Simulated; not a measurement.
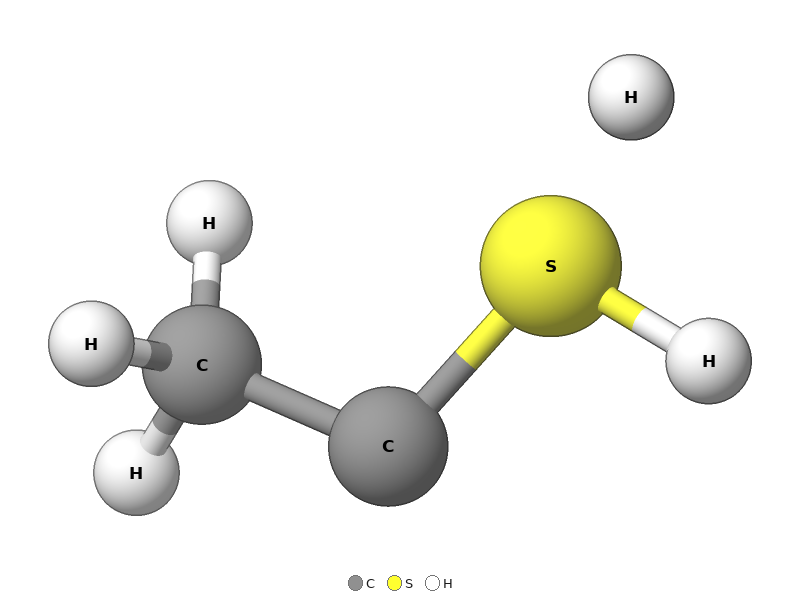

Charge −1, singlet. The geometry was computed by an optimisation with PBE-D4/def2-SVPD. No frequency run is at hand to confirm it as a minimum. Method: RKS PBE-D4/def2-SVPD.

What does the calculation give?

The species is C₂H₅S⁻.
- dispersion correction: −16.2 kJ/mol

Timing: the run behind this (8 atoms in its input) needed 35 s on 2 threads of Arm Neoverse V1. The host was shared, and the program was a development build.
